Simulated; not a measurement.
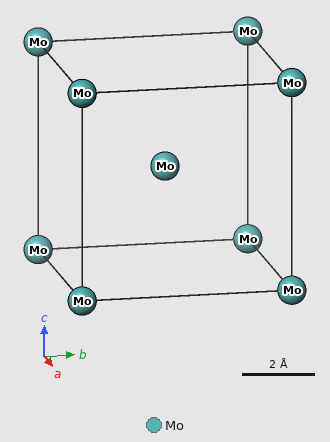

**Figure 1.** The input geometry (ball-and-stick view of the cell 2 times as large as that of the calculation, set on its symmetry axes, seen slightly off an axis). An atom can appear more than once, as a periodic image.

## Single-point calculation of Mo

Mo (1 atom in the cell), computed with DFT, r2SCAN, plane waves, PAW, no spin polarisation.

Some settings of this run were made unusual or wrong on purpose.

### The input
```yaml
crystal:
  lattice:
    - [-2.97631623, 2.97631623, 2.97631623]
    - [2.97631623, -2.97631623, 2.97631623]
    - [2.97631623, 2.97631623, -2.97631623]
  atoms:
    - { symbol: Mo, position: [0.0, 0.0, 0.0] }
basis:
  ecutwfc: 500
  ecutrho_ratio: 4
kpoints:
  mp_grid: { grid: [16, 16, 16] }
hamiltonian:
  xc: r2scan
scf:
  occupations: { method: gaussian, width: 0.05 }
  max_iter: 80
output:
  forces: true
  stress: true
```

Run as:
```bash
dft run input.yaml --threads 4 --pin off --max-ram 9216MiB --backend cpu --events-out ev --progress --plain --runs-dir out
```

### What the program printed
```
Engine: dft, aarch64-unknown-linux-gnu
Pseudopotentials: kind: paw
Pseudopotential: Mo, paw, valence charge 14, recommended cutoff 500 eV (meta_gga), Mo.paw
Functional definition: r2SCAN
  parameter k0 = 0.174
  parameter k1 = 0.065
  parameter a1 = 4.9479
  exchange = r2scan_x(k0 = k0, k1 = k1, a1 = a1)
  correlation = r2scan_c
Crystal: 1 atoms, lattice volume = 105.462 Å³
Basis set: ecut = 500 eV, 2659 PW (Γ), exchange–correlation on 160×160×160 points (64 copies of the dense FFT grid, shifted against one another)
Bands: 11, of which v1, the nominal top of the filled ones, is band 7 counted from 1 (6 counted from 0)
Symmetry: 48 space group operations
Space group: Im-3m (ITA 229), of the structure as read, at distance tolerance 4.7e-5 Å
k-points: 145 of 4096
Non-local potential: Mo, projectors of the file, l = 0: 3, l = 1: 2, l = 2: 2, l = 3: 1
PAW form: soft (Blöchl's): semilocal exchange-correlation on the pseudo side does not see the compensation charge
PAW frozen core: Mo, regenerated for the run's functional (the file was generated under x = pbe(κ = 0.804, μ = 0.2195149727645171), c = pbe(β = 0.06672455060314922))
PAW one-centre angular grid: Mo, 590 points (default); XC on 160 Gauss nodes
Initial density: superposition of atomic densities (neutral atoms: chi_scale 0, normalization atom), corrected by the library's trained network
Initial wavefunctions: pseudopotential atomic-orbital guess
Functional: x = r2scan, c = r2scan; τ floored in thin density (d = 2e-4 eV/Å³)
SCF iter   1: F=—  HF=-4957.199677 eV  |F-HF|=—  |Δ(HF+E_count)|=         —  Δρ=1.13e-2  dr2=7.91e-2  dr2_τ=1.10e-2  ethr=1.77e-3  ⟨swp⟩=3.8  Hψ=8120  notcnv=0
preconditioner: auto → LDOS  [metal: Δε(μ)=0.001 eV  Ē_g=1.057 eV  σ=0.050 eV  W_gap=0.01  n_scr=12 (ndim 8)  ℏωp=8.9 eV  f_vac=0.118  D(μ)=22.20/eV (n_scr^D=428)  β→1.0]
SCF iter   2: F=—  HF=-4957.309309 eV  |F-HF|=—  |Δ(HF+E_count)|=   1.10e-1  Δρ=2.20e-2  dr2=1.58e-1  dr2_τ=1.99e-2  ethr=5.65e-4  ⟨swp⟩=2.4  Hψ=3424  notcnv=0
SCF iter   3: F=—  HF=-4957.366892 eV  |F-HF|=—  |Δ(HF+E_count)|=   5.76e-2  Δρ=2.46e-2  dr2=1.81e-1  dr2_τ=2.64e-2  ethr=5.65e-4  ⟨swp⟩=1.3  Hψ=1654  notcnv=0
SCF iter   4: F=—  HF=-4957.471279 eV  |F-HF|=—  |Δ(HF+E_count)|=   1.04e-1  Δρ=2.84e-2  dr2=2.39e-1  dr2_τ=1.66e-2  ethr=5.65e-4  ⟨swp⟩=2.0  Hψ=2005  notcnv=0
SCF iter   5: F=—  HF=-4957.376445 eV  |F-HF|=—  |Δ(HF+E_count)|=   9.48e-2  Δρ=2.76e-2  dr2=2.39e-1  dr2_τ=1.94e-2  ethr=5.65e-4  ⟨swp⟩=2.0  Hψ=2058  notcnv=0
SCF iter   6: F=—  HF=-4957.474147 eV  |F-HF|=—  |Δ(HF+E_count)|=   9.77e-2  Δρ=2.52e-2  dr2=4.21e-1  dr2_τ=3.27e-2  ethr=5.65e-4  ⟨swp⟩=2.0  Hψ=2623  notcnv=0
SCF iter   7: F=—  HF=-4957.438610 eV  |F-HF|=—  |Δ(HF+E_count)|=   3.55e-2  Δρ=2.52e-2  dr2=3.76e-1  dr2_τ=3.03e-2  ethr=5.65e-4  ⟨swp⟩=1.0  Hψ=1931  notcnv=0
SCF iter   8: F=—  HF=-4957.201272 eV  |F-HF|=—  |Δ(HF+E_count)|=   2.37e-1  Δρ=2.88e-3  dr2=5.56e-3  dr2_τ=6.41e-4  ethr=5.65e-4  ⟨swp⟩=3.8  Hψ=3311  notcnv=0
SCF iter   9: F=—  HF=-4957.204546 eV  |F-HF|=—  |Δ(HF+E_count)|=   3.27e-3  Δρ=5.54e-3  dr2=9.35e-3  dr2_τ=1.29e-3  ethr=3.97e-5  ⟨swp⟩=2.1  Hψ=2978  notcnv=0
SCF iter  10: F=—  HF=-4957.203113 eV  |F-HF|=—  |Δ(HF+E_count)|=   1.43e-3  Δρ=2.83e-3  dr2=2.96e-3  dr2_τ=3.73e-4  ethr=3.97e-5  ⟨swp⟩=2.2  Hψ=2563  notcnv=0
SCF iter  11: F=—  HF=-4957.203129 eV  |F-HF|=—  |Δ(HF+E_count)|=   1.56e-5  Δρ=2.89e-3  dr2=3.05e-3  dr2_τ=5.48e-4  ethr=2.12e-5  ⟨swp⟩=2.1  Hψ=2257  notcnv=0
SCF iter  12: F=—  HF=-4957.202867 eV  |F-HF|=—  |Δ(HF+E_count)|=   2.62e-4  Δρ=2.89e-3  dr2=2.60e-3  dr2_τ=1.48e-4  ethr=2.12e-5  ⟨swp⟩=1.0  Hψ=1675  notcnv=0
SCF iter  13: F=—  HF=-4957.202213 eV  |F-HF|=—  |Δ(HF+E_count)|=   6.54e-4  Δρ=8.45e-4  dr2=2.16e-4  dr2_τ=7.19e-6  ethr=1.86e-5  ⟨swp⟩=1.0  Hψ=1595  notcnv=0
SCF iter  14: F=—  HF=-4957.202168 eV  |F-HF|=—  |Δ(HF+E_count)|=   4.53e-5  Δρ=6.38e-5  dr2=2.06e-6  dr2_τ=9.97e-7  ethr=1.54e-6  ⟨swp⟩=1.0  Hψ=1603  notcnv=0
SCF iter  15: F=—  HF=-4957.202173 eV  |F-HF|=—  |Δ(HF+E_count)|=   4.95e-6  Δρ=2.33e-4  dr2=1.59e-5  dr2_τ=2.16e-6  ethr=1.47e-8  ⟨swp⟩=2.3  Hψ=2369  notcnv=0
SCF iter  16: F=—  HF=-4957.202169 eV  |F-HF|=—  |Δ(HF+E_count)|=   4.19e-6  Δρ=1.41e-4  dr2=5.78e-6  dr2_τ=5.61e-7  ethr=1.47e-8  ⟨swp⟩=1.0  Hψ=1595  notcnv=0
SCF iter  17: F=-4957.202167 eV  HF=-4957.202167 eV  |F-HF|=1.51e-9  |Δ(HF+E_count)|=   2.09e-6  Δρ=2.88e-6  dr2=2.37e-9  dr2_τ=1.88e-9  ethr=7.53e-10  ⟨swp⟩=3.1  Hψ=6330  notcnv=0
SCF 1 converged in 17 iterations: F = -4957.202167 eV  dr2 = 2.37e-9
  greatest PAW one-centre occupation: 0.996 electrons in one spin orbital (limit 2), on the Mo atom at site 0 (counted from 0), in its partial waves of l = 0
Following the negative reading down, search 1: the free energy F (with its fill's electron-count term) along its direction. At the converged state itself: F - F(close) = +1.091e-11 eV
  point 1 (+, 4.0e-4 eV away): F - F(close) = -1.267e-3 eV
  point 2 (+, 1.6e-3 eV away): F - F(close) = -5.094e-3 eV
  point 3 (+, 6.4e-3 eV away): F - F(close) = -2.034e-2 eV
  point 4 (+, 2.6e-2 eV away): F - F(close) = -7.705e-2 eV
  point 5 (+, 1.0e-1 eV away): F - F(close) = -2.209e-1 eV
  point 6 (+, 4.1e-1 eV away): F - F(close) = -3.118e-1 eV
  point 7 (+, 1.6e0 eV away): F - F(close) = -2.250e-1 eV
  point 8 (-, 2.6e-2 eV away): F - F(close) = -6.899e-2 eV
  point 9 (-, 1.0e-1 eV away): F - F(close) = -2.125e-1 eV
  point 10 (-, 4.1e-1 eV away): F - F(close) = -4.374e-1 eV
  point 11 (-, 1.6e0 eV away): F - F(close) = -3.272e-1 eV
Initial density: handed on by an earlier stage of this run
Initial wavefunctions: those handed on with the density
SCF iter   1: F=—  HF=-4957.813829 eV  |F-HF|=—  |Δ(HF+E_count)|=         —  Δρ=1.65e-2  dr2=5.81e-1  dr2_τ=3.98e-2  ethr=3.10e-3  ⟨swp⟩=4.9  Hψ=7329  notcnv=0
preconditioner: auto → LDOS  [metal: Δε(μ)=0.002 eV  Ē_g=1.352 eV  σ=0.050 eV  W_gap=0.02  n_scr=12 (ndim 8)  ℏωp=8.9 eV  f_vac=0.138  D(μ)=9.84/eV (n_scr^D=134)  β→1.0]
SCF iter   2: F=—  HF=-4957.719281 eV  |F-HF|=—  |Δ(HF+E_count)|=   9.45e-2  Δρ=6.16e-3  dr2=3.28e-2  dr2_τ=3.92e-2  ethr=3.10e-3  ⟨swp⟩=3.0  Hψ=4183  notcnv=0
SCF iter   3: F=—  HF=-4957.724740 eV  |F-HF|=—  |Δ(HF+E_count)|=   5.46e-3  Δρ=2.07e-3  dr2=1.03e-2  dr2_τ=5.26e-4  ethr=2.35e-4  ⟨swp⟩=3.0  Hψ=3184  notcnv=0
SCF iter   4: F=—  HF=-4957.724105 eV  |F-HF|=—  |Δ(HF+E_count)|=   6.35e-4  Δρ=8.73e-4  dr2=1.96e-3  dr2_τ=1.51e-5  ethr=7.39e-5  ⟨swp⟩=1.0  Hψ=1595  notcnv=0
SCF iter   5: F=—  HF=-4957.723951 eV  |F-HF|=—  |Δ(HF+E_count)|=   1.54e-4  Δρ=9.72e-5  dr2=2.91e-5  dr2_τ=1.49e-7  ethr=1.40e-5  ⟨swp⟩=2.2  Hψ=1953  notcnv=0
SCF iter   6: F=—  HF=-4957.723959 eV  |F-HF|=—  |Δ(HF+E_count)|=   7.60e-6  Δρ=1.53e-5  dr2=2.75e-7  dr2_τ=4.95e-8  ethr=2.08e-7  ⟨swp⟩=2.0  Hψ=2091  notcnv=0
SCF iter   7: F=-4957.723959 eV  HF=-4957.723959 eV  |F-HF|=4.08e-9  |Δ(HF+E_count)|=   4.08e-7  Δρ=1.25e-6  dr2=2.07e-9  dr2_τ=8.19e-11  ethr=7.53e-10  ⟨swp⟩=6.6  Hψ=7856  notcnv=0
SCF 2 converged in 7 iterations: F = -4957.723959 eV  dr2 = 2.07e-9
The result is that of the SCF that stage 1 started: 0.52 eV lower in free energy than the state whose close was followed first; 17 iterations were spent on what was left
SCF converged after 7 iterations
Free energy (F): -4957.723959 eV
Harris-Foulkes:  -4957.723959 eV  (|F-HF|=4.08e-9)
Internal energy: -4957.711494 eV  (E = F + TS)
E sigma→0 (E₀):  -4957.717727 eV
Entropy (-TS):   -0.012465 eV (-12.465 meV/atom)
Fermi energy:    -0.089427 eV
--- Per-component energies (eV) ---
  E_band       = -344.161532
  E_kinetic    = 434.444492
  E_local      = -2025.655237  (includes V_loc(G=0)·N_el)
  E_nonlocal   = 150.205630
  E_hartree    = 735.393655
  E_xc         = -169.482798
  E_vxc        = -243.037855  (∫ρ·V_xc dr)
  E_paw        = -3219.658442  (= ΣΔE_a)
  E_vpaw       = -147.579653  (= ΣTr[D̂ρ^β])
  E_aug_tail   = 0.000004  (compensation charges beyond the density's cutoff)
  E_vtau       = 16.673335  (kinetic-family band-sum trace: ∫τ·v_τ [+ j·A + Jᵃ·Aᵃ] dr)
  E_ewald      = -862.737594
  E_core_change = -0.221204  (= ΣΔE_core)
  E_smearing   = -0.012465  (= −TS)
  E_closure    = -0.000000  (closes the sum)
  Σ components = -4957.723959   (vs F -4957.723959, Δ=0.00e0)
--- Forces (eV/Å), atoms counted from 1 ---
  atom   1  Mo    -0.00000000     0.00000000     0.00000000
  max |Σ_I F_I| component: 3.08e-33 eV/Å
--- Stress (GPa, compression-positive) ---
       -3.170290      -0.000000       0.000000
        0.000000      -3.170290      -0.000000
        0.000000      -0.000000      -3.170290
  P = ⅓ Tr σ = -3.1703 GPa (-31.703 kbar)
--- Band table (eV; the first three rows and the last of 145) ---
  k-point 0: bands = ["-62.6833", "-36.0705", "-36.0705", "-36.0705", "-1.6296", "-0.3533", "-0.3533", "-0.3533", "0.6115", "0.6115", "6.5704"]
  k-point 1: bands = ["-62.6833", "-36.0705", "-36.0705", "-36.0705", "-1.5949", "-0.3569", "-0.3516", "-0.3426", "0.6073", "0.6115", "6.2219"]
  k-point 2: bands = ["-62.6833", "-36.0706", "-36.0706", "-36.0705", "-1.4923", "-0.3669", "-0.3454", "-0.3114", "0.5957", "0.6115", "5.4954"]
  k-point 144: bands = ["-62.6832", "-36.0710", "-36.0710", "-36.0710", "-0.0612", "-0.0612", "-0.0612", "0.2490", "0.2490", "1.4988", "3.0226"]
```

### What the run reported

```tsv
quantity	value
outcome	converged
space group (tolerance 0.01 Å)	Im-3m (229)
electrons treated	14
free energy	−4957.7240 eV
Fermi energy	−0.089 eV
pressure	−3.17 GPa
largest force (length of the vector)	under 0.001 eV/Å
hardware	4 threads of Arm Neoverse V1, 24 GiB of memory available, shared host
wall time	29 s (CPU time 1.8 min)
peak memory	0.8 GiB
```

### What went wrong

The input was spoiled on purpose: a lattice typed in bohr (`crystal.lattice`). Numbers in bohr are read as ångström, so the cell is 1.89 times too large and the atoms hardly bond. The program still converged, but the numbers can't be taken as results for the intended system. The program warns: a screening estimate came out negative during mixing.
